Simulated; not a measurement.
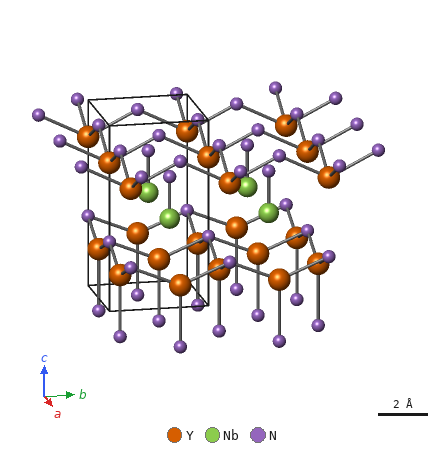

This is the input geometry for a relaxation of crystalline Y3NbN4 (a generated structure, set up in P4mm) (coarse preliminary run). The picture is a ball-and-stick view of the cell of the calculation, repeated 2 × 2 × 1 with one cell outlined, seen slightly off an axis.

Method: DFT PBE, scalar-relativistic, plane waves, PAW.

Input file:
```yaml
crystal:
  lattice:
    - [4.16353324, 0.0, 0.0]
    - [0.0, 4.16353324, 0.0]
    - [0.0, 0.0, 7.89558487]
  atoms:
    - { symbol: "Y", position: [0.0, 0.5, 0.26581636] }
    - { symbol: "Y", position: [0.5, 0.0, 0.26581636] }
    - { symbol: "Y", position: [0.0, 0.0, 0.80161836] }
    - { symbol: Nb, position: [0.5, 0.5, 0.55556858] }
    - { symbol: "N", position: [0.0, 0.5, 0.93369196] }
    - { symbol: "N", position: [0.5, 0.0, 0.93369196] }
    - { symbol: "N", position: [0.0, 0.0, 0.37458024] }
    - { symbol: "N", position: [0.5, 0.5, 0.78166088] }
basis:
  ecutwfc: 420
kpoints:
  mp_grid: { grid: [4, 4, 2] }
hamiltonian:
  xc: pbe
scf:
  occupations: { method: gaussian, width: 0.1 }
  lower_state_search: "off"
output:
  forces: true
  stress: true
  eigenvalues: true
relax:
  adjacent_minimum: "off"
  f_tol: 0.04
  max_steps: 70
  cell: { stress_tol: 0.4 }
```

Launched with:
```bash
dft run input.yaml --threads 1 --pin off --max-ram 2560MiB --backend cpu --events-out ev --progress --plain --runs-dir out
```

### What does the optimiser find from here?

Y3 moves most relative to the cell: 1.55 Å along +c. By element the largest moves are Y 1.55 Å, N 1.23 Å, Nb 0.36 Å. The volume changes by +49.5 %, with a = b 4.164 → 4.613 Å (+10.8 %), c 7.896 → 9.615 Å (+21.8 %). Near-neighbour distances that change, for instance: Y3–Nb4 3.527 → 5.379 Å, Y3–N7 4.524 → 2.726 Å, Y1–Y3 4.215 → 3.465 Å, Y1–N5 2.622 → 2.100 Å. New near contacts form, among them: Y3–N7 (4.52 → 2.73 Å). Among the angles between lasting bonds that change: N7–Y1–N7 135.2° → 173.0°, Y1–N7–Y1 135.2° → 173.0°, Y3–N5–Y3 126.8° → 156.2°. The space group stays P4mm (No. 99). The energy falls by 3.113 eV per cell of the calculation in 17 accepted moves (20 points after the start). Largest force component: 2.1 eV/Å at the start, 0.0061 eV/Å at the end. The pressure goes from 3.36 to 0.25 GPa. The line search rejected the trial step at point 17 of the run, counted from 0. At 2 points the geometry stayed and the basis and grid were re-selected for the new cell (energy shift of 0.190 eV per cell of the calculation at most each time). Cost: 78 s on 1 thread of AMD EPYC 9R14 (Zen 4), with other jobs on the host, peak memory 0.5 GiB.

Final geometry:

```
CELL_PARAMETERS angstrom
4.61334 0.00000 0.00000
0.00000 4.61334 0.00000
0.00000 0.00000 9.61519
ATOMIC_POSITIONS crystal
Y 0.00000 0.50000 0.23221
Y 0.50000 0.00000 0.23221
Y 0.00000 0.00000 0.96328
Nb 0.50000 0.50000 0.51849
N 0.00000 0.50000 0.01385
N 0.50000 0.00000 0.01385
N 0.00000 0.00000 0.24683
N 0.50000 0.50000 0.69172
```

After the run, drawn alike:

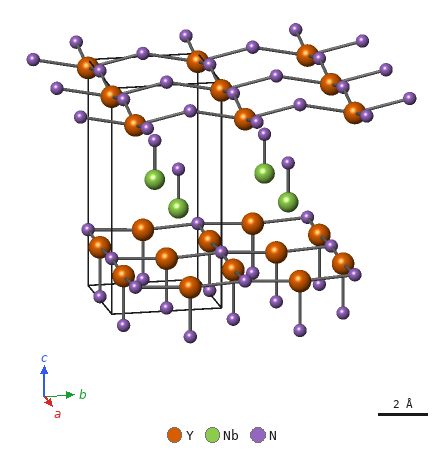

Limits of the set-up: the k-point mesh may be coarse for a cell with partly filled bands; without a dispersion correction the spacing of layers or molecules that only dispersion holds together is unreliable.
